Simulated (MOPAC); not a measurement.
**PM6-DH+ run of C6H7N (aniline)**

What is the vertical ionisation energy of C6H7N (aniline) at PM6-DH+? 

Program for the calculation: MOPAC 23.2.5.

4 further runs of the same task are left out: 4 set aside as unsound or not needed.

## Step 1: Starting point

C6H7N: 14 atoms, total charge 0, spin state singlet. As SMILES, `Nc1ccccc1`. The shape was relaxed beforehand at PM6-DH+. This is one conformer, not always the lowest.

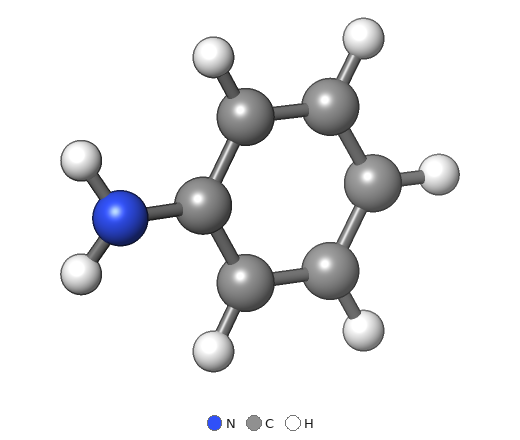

Viewed from a chosen angle; nitrogen blue, carbon grey, hydrogen white.

## Step 2: Vibrational wavenumbers at PM6-DH+

File calc.mop:

```
PM6-DH+ THERMO FORCE AUX(PRECISION=9) THREADS=1
PM6-DH+ frequencies

N      0.447803 +1    -1.399616 +1     1.812367 +1
C      0.158756 +1    -0.559074 +1     0.709307 +1
C      0.553389 +1    -0.944524 +1    -0.590215 +1
C      0.345206 +1    -0.068948 +1    -1.654607 +1
C     -0.255517 +1     1.177700 +1    -1.448765 +1
C     -0.646825 +1     1.552855 +1    -0.159003 +1
C     -0.450568 +1     0.696363 +1     0.923037 +1
H      0.578444 +1    -2.379229 +1     1.607437 +1
H     -0.107320 +1    -1.256002 +1     2.642969 +1
H      1.028681 +1    -1.905829 +1    -0.758629 +1
H      0.653600 +1    -0.361359 +1    -2.658351 +1
H     -0.415103 +1     1.851542 +1    -2.285212 +1
H     -1.111870 +1     2.525214 +1     0.003445 +1
H     -0.749832 +1     1.000135 +1     1.921297 +1
```

Started as:

```bash
$ mopac calc.mop
```

calc.out, cut to the lines that bear on the results:

```text
MOPAC v23.2.5
PM6-DH+ CALCULATION RESULTS
[...]
           Empirical Formula: C6 H7 N  =    14 atoms
      MOLECULAR POINT GROUP   :   Cs
[...]
 DIPOLE           X         Y         Z       TOTAL
 POINT-CHG.    -0.600    -0.025     0.749     0.960
 HYBRID        -0.368    -0.023     0.676     0.770
 SUM           -0.968    -0.048     1.425     1.723
          GRADIENT NORM =   0.03632
[...]
          ZERO POINT ENERGY      67.903 KCAL/MOL
[...]
 FREQUENCY           184.90         N  1 -- C  2         +15.6% (147.1%)      0.0%
[...]
 FREQUENCY           290.03         N  1 -- H  9         +44.1% (148.5%)      1.4%
[...]
 FREQUENCY          2767.33         C  3 -- H 10         +46.7% ( 69.0%)    100.0%
[...]
 FREQUENCY          2773.80         C  5 -- H 12         +36.0% ( 60.6%)    100.0%
[...]
 FREQUENCY          2822.65         N  1 -- H  9         +49.4% ( 71.7%)     97.9%
[...]
 FREQUENCY          2832.53         N  1 -- H  8         +49.5% ( 69.6%)     96.9%
[...]
   TEMP. (K)   PARTITION FUNCTION   H.O.F.    ENTHALPY  HEAT CAPACITY ENTROPY
                                   KCAL/MOL   CAL/MOLE    CAL/K/MOL  CAL/K/MOL
 298.00  VIB.     0.5345D+01                  1992.0887    17.6069    10.0157
         ROT.     0.1728D+06                   888.2803     2.9808    26.9465
         INT.     0.9237D+06                  2880.3691    20.5877    36.9622
         TRA.     0.8689D+27                  1480.4672     4.9680    39.5035
         TOT.                       20.266    4360.8362    25.5557    76.4657
 200.00  VIB.     0.2023D+01                   660.2746     9.6311     4.7020
         ROT.     0.9502D+05                   596.1613     2.9808    25.7578
[...]
           FORCE CONSTANT IN CARTESIAN COORDINATES (Millidynes/A)
    ATOM   CHEMICAL       X               Y               Z
   NUMBER   SYMBOL  FORCE CONSTANT  FORCE CONSTANT  FORCE CONSTANT
      1       N        9.056634        7.576019        1.542426
      2       C       11.338887       10.565157        2.346195
      3       C       10.401712        9.365058        2.137635
      4       C       10.256004        9.669234        2.288335
      5       C        9.558960       10.144919        2.171531
      6       C       10.255964        9.670689        2.286920
      7       C       10.401728        9.364034        2.138643
      8       H        1.788890        3.262291        0.653179
      9       H        1.788748        3.396980        0.518631
     10       H        1.690304        3.442782        0.351373
[...]
 * JOB ENDED NORMALLY *
[...]
```

Run time: 0.28 s. Hardware: 1 thread of Arm Neoverse N1, shared host.

## Step 3: The doublet cation: the energy at PM6-DH+

File job.mop:

```
PM6-DH+ 1SCF DOUBLET DISP UHF CHARGE=1 THREADS=1 AUX(PRECISION=6)
C6H7N, PM6-DH+

N      0.447803 1    -1.399616 1     1.812367 1
C      0.158756 1    -0.559074 1     0.709307 1
C      0.553389 1    -0.944524 1    -0.590215 1
C      0.345206 1    -0.068948 1    -1.654607 1
C     -0.255517 1     1.177700 1    -1.448765 1
C     -0.646825 1     1.552855 1    -0.159003 1
C     -0.450568 1     0.696363 1     0.923037 1
H      0.578444 1    -2.379229 1     1.607437 1
H     -0.107320 1    -1.256002 1     2.642969 1
H      1.028681 1    -1.905829 1    -0.758629 1
H      0.653600 1    -0.361359 1    -2.658351 1
H     -0.415103 1     1.851542 1    -2.285212 1
H     -1.111870 1     2.525214 1     0.003445 1
H     -0.749832 1     1.000135 1     1.921297 1
```

Started as:

```bash
$ mopac job.mop
```

job.out, cut to the lines that bear on the results:

```text
MOPAC v23.2.5
PM6-DH+ CALCULATION RESULTS
[...]
           Empirical Formula: C6 H7 N  =    14 atoms
      MOLECULAR POINT GROUP   :   Cs
[...]
     SCF FIELD WAS ACHIEVED
[...]
                              SUM =        203.89473 KCAL/MOL = FINAL HEAT OF FORMATION
          TOTAL ENERGY            =      -1001.17908 EV
          ELECTRONIC ENERGY       =      -4348.19356 EV
          CORE-CORE REPULSION     =       3347.01448 EV
          COSMO AREA              =        133.80 SQUARE ANGSTROMS
          COSMO VOLUME            =        123.82 CUBIC ANGSTROMS
          IONIZATION POTENTIAL    =         14.850662 EV
          ALPHA SOMO LUMO (EV)    =        -14.851 -5.358
          BETA  SOMO LUMO (EV)    =        -15.051 -7.462
          NO. OF ALPHA ELECTRONS  =         18
          NO. OF BETA  ELECTRONS  =         17
          MOLECULAR WEIGHT        =         93.1280         POINT GROUP:  Cs
[...]
              NET ATOMIC CHARGES AND DIPOLE CONTRIBUTIONS
  ATOM NO.   TYPE          CHARGE      No. of ELECS.   s-Pop       p-Pop
    1          N          -0.132581        5.1326     1.47229     3.66029
    2          C           0.129052        3.8709     1.09838     2.77257
    3          C          -0.141033        4.1410     1.11840     3.02263
    4          C          -0.099636        4.0996     1.11512     2.98451
    5          C          -0.018348        4.0183     1.12613     2.89222
    6          C          -0.099626        4.0996     1.11513     2.98450
    7          C          -0.141065        4.1411     1.11840     3.02267
    8          H           0.270013        0.7300     0.72999
    9          H           0.269978        0.7300     0.73002
   10          H           0.191265        0.8087     0.80873
   11          H           0.195571        0.8044     0.80443
   12          H           0.189579        0.8104     0.81042
[...]
 DIPOLE           X         Y         Z       TOTAL
 POINT-CHG.    -0.165    -2.039     2.102     2.934
 HYBRID        -0.182    -0.539     0.464     0.734
 SUM           -0.346    -2.578     2.567     3.654
[...]
                    (S**2)  =    0.937573
[...]
 * JOB ENDED NORMALLY *
[...]
```

Wall time 0.04 s (1 thread of Arm Neoverse N1, shared host).

## Step 4: Outcome

Level: PM6-DH+.

```
                                          quantity           value
                 run 2, PM6-DH+: heat of formation   20.3 kcal/mol
        run 2, PM6-DH+: lowest harmonic wavenumber        185 cm⁻¹
       run 2, PM6-DH+: highest harmonic wavenumber       2833 cm⁻¹
                 run 2, PM6-DH+: zero-point energy    284.1 kJ/mol
                      doublet cation: total energy    -36.79265 Eh
        doublet cation: HOMO energy (over α and β)       -14.85 eV
        doublet cation: LUMO energy (over α and β)        -7.46 eV
                 doublet cation: dispersion energy    -4.58 kJ/mol
                 doublet cation: heat of formation  203.9 kcal/mol
                              doublet cation: ⟨S²⟩           0.938
vertical ionisation energy (to the doublet cation)        7.963 eV
```

The vertical ionisation energy comes to 7.96 eV (184 kcal/mol). All 36 modes (run 2, PM6-DH+) are real, so the shape is a minimum at this level. ⟨S²⟩ (doublet cation) is 0.94 where a pure doublet has 0.75: the reference is spin-contaminated.
